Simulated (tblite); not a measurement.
# C6H12AlP: the cost of one run

The runs use tblite 0.8.0 and PySCF 2.14.0, with density-fitted response routines of our own; the level of theory stands in each step. All values are computed, except where a source is named. Atoms are numbered from 0 throughout.

## Step 1: The starting structure

20 atoms, charge 0, multiplicity 1; geometry from: force field or distance geometry start.

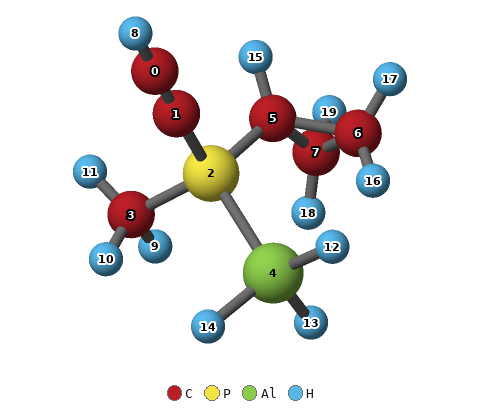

The starting geometry (carbon red, phosphorus yellow, aluminium green, hydrogen blue), atoms numbered; sticks join atoms by distance.

## Step 2: Relaxing the molecule with GFN2-xTB

What the job is given:

```
{"job": {"kind": "relax", "xc": "GFN2-xTB", "basis": "xTB"}, "charge": 0, "multiplicity": 1}
C     -0.728200     3.148600     1.061800
C     -0.627900     2.054900     0.554100
P     -0.419300     0.451500    -0.159500
C     -1.263300     0.392500    -1.776000
Al    -1.505200    -1.051600     1.200300
C      1.338100     0.118000    -0.276100
C      1.914500    -0.883000     0.723900
C      1.875800    -1.184900    -0.749300
H     -0.823500     4.123200     1.514300
H     -1.021400    -0.583400    -2.224400
H     -2.371600     0.346400    -1.546200
H     -1.006200     1.243600    -2.393500
H     -1.125400    -0.899400     2.723200
H     -1.184800    -2.520100     0.606900
H     -3.076900    -0.826200     0.946100
H      1.951700     1.043500    -0.449600
H      1.154500    -1.364800     1.390600
H      2.839900    -0.487100     1.192400
H      1.194900    -1.979400    -1.116400
H      2.879400    -1.131600    -1.225300
```

Command:

```
OMP_NUM_THREADS=1 python probes_run.py task.json out
```

The driver reads the jobs from task.json and runs them one after another.

Q: Estimate the wall time and peak memory of this first job on 1 thread of Arm Neoverse V2, shared host.

About 1.2 s, with a peak of 0.18 GiB.
